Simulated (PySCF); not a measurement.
```json
{"atom": "In", "x (Å)": "0.9314", "y (Å)": "-0.0107", "z (Å)": "0.6798"}
{"atom": "C", "x (Å)": "0.5031", "y (Å)": "-0.0442", "z (Å)": "2.7972"}
{"atom": "H", "x (Å)": "-0.5813", "y (Å)": "0.0436", "z (Å)": "2.9538"}
{"atom": "H", "x (Å)": "1.0056", "y (Å)": "0.7874", "z (Å)": "3.3131"}
{"atom": "H", "x (Å)": "0.8500", "y (Å)": "-0.9861", "z (Å)": "3.2479"}
{"atom": "C", "x (Å)": "2.7774", "y (Å)": "0.0240", "z (Å)": "-0.4427"}
{"atom": "H", "x (Å)": "2.5544", "y (Å)": "-0.0526", "z (Å)": "-1.5164"}
{"atom": "H", "x (Å)": "3.4333", "y (Å)": "-0.8111", "z (Å)": "-0.1553"}
{"atom": "H", "x (Å)": "3.3205", "y (Å)": "0.9636", "z (Å)": "-0.2610"}
{"atom": "N", "x (Å)": "-0.6736", "y (Å)": "1.1264", "z (Å)": "-0.4407"}
{"atom": "C", "x (Å)": "-1.1740", "y (Å)": "2.4161", "z (Å)": "-0.8016"}
{"atom": "C", "x (Å)": "-1.2254", "y (Å)": "0.0076", "z (Å)": "-0.8557"}
{"atom": "N", "x (Å)": "-0.6709", "y (Å)": "-1.1218", "z (Å)": "-0.4735"}
{"atom": "C", "x (Å)": "-1.1832", "y (Å)": "-2.4001", "z (Å)": "-0.8583"}
{"atom": "H", "x (Å)": "-1.4557", "y (Å)": "3.0076", "z (Å)": "0.0877"}
{"atom": "H", "x (Å)": "-2.0694", "y (Å)": "2.3449", "z (Å)": "-1.4464"}
{"atom": "H", "x (Å)": "-0.4202", "y (Å)": "3.0071", "z (Å)": "-1.3520"}
{"atom": "H", "x (Å)": "-2.1253", "y (Å)": "0.0160", "z (Å)": "-1.5047"}
{"atom": "H", "x (Å)": "-0.4375", "y (Å)": "-2.9845", "z (Å)": "-1.4264"}
{"atom": "H", "x (Å)": "-2.0828", "y (Å)": "-2.3086", "z (Å)": "-1.4945"}
{"atom": "H", "x (Å)": "-1.4631", "y (Å)": "-3.0086", "z (Å)": "0.0201"}
```

Geometry: PBE0-D3(BJ)/def2-SVP; core potentials replace the inner electrons of In.

Method: PBE0/def2-SVPD, SCF density, gas phase, scalar-relativistic core potentials on the heavy atoms (PySCF 2.14.0).

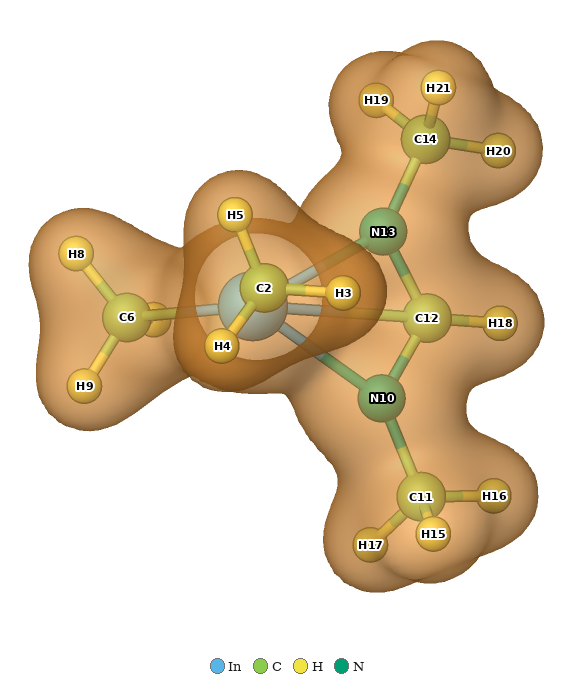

C5H13InN2. Isosurface of the electron density at 0.2 e/Å³ (orange), seen at an oblique angle.

### What does this surface tell about the bonding?

At this value the surface is in one piece. It bridges the sampled C–N (1.31 Å), C–In (2.16 Å), In–N (2.26 Å) and C–H (1.10 Å) contacts, where the density stays above the isovalue. On the grid the lowest density along these lines, outside the cores, is 2.4 e/Å³ (C–N, 1.31 Å), 0.64 e/Å³ (C–In, 2.16 Å), 0.43 e/Å³ (In–N, 2.26 Å) and 1.8 e/Å³ (C–H, 1.10 Å).

Timing: the TDDFT PBE0/def2-SVPD run behind this (21 atoms in its input) took 3.7 min on one thread of AMD EPYC, with a peak memory of 1.3 GiB. The host was shared with other jobs.
